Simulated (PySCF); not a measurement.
```xyz
20
charge 0, multiplicity 1
C     3.2831   -2.1547    0.3986
C     1.9431   -1.5998    0.4556
C     0.8172   -1.1338    0.4900
P    -0.8257   -0.5071    0.7010
C    -0.5357    1.2875    0.2892
C     0.2765    2.0051    1.3556
C    -1.6025   -1.0881   -0.8827
P    -1.8384   -2.9267   -1.0499
H     4.0146   -1.3954    0.0802
H     3.3302   -2.9861   -0.3226
H     3.6005   -2.5419    1.3798
H    -1.5404    1.7355    0.1987
H    -0.0526    1.3653   -0.6989
H     0.4032    3.0700    1.1066
H    -0.2115    1.9448    2.3409
H     1.2793    1.5610    1.4523
H    -1.0339   -0.7395   -1.7610
H    -2.6033   -0.6278   -0.9411
H    -2.3356   -3.1598    0.2713
H    -0.5055   -3.3060   -0.6986
```

Describe the molecule in this file.

It has 20 atoms: 6 carbon, 12 hydrogen and 2 phosphorus (C6H12P2). Its SMILES string is `CC#CP(CC)CP`. It has no ring. Among its groups: alkyne. The point group is C1. Coordination: 4 C tetrahedral; 2 C linear; 2 P trigonal pyramidal.

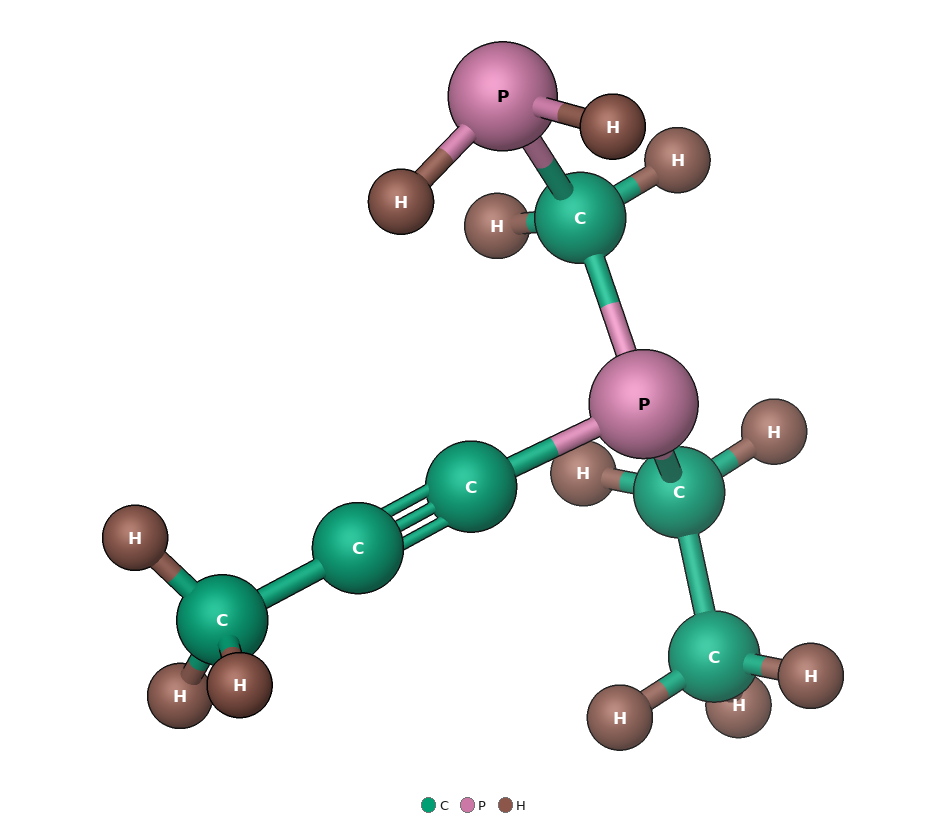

Source: calculation with PySCF.

Run time: the wB97X-D/pcSseg-1 NMR shielding run behind this (20 atoms in its input) needed 42 s (wall time) on one thread of Arm Neoverse V2, with a peak memory of 1.1 GiB. The host was shared, so the time is rough.
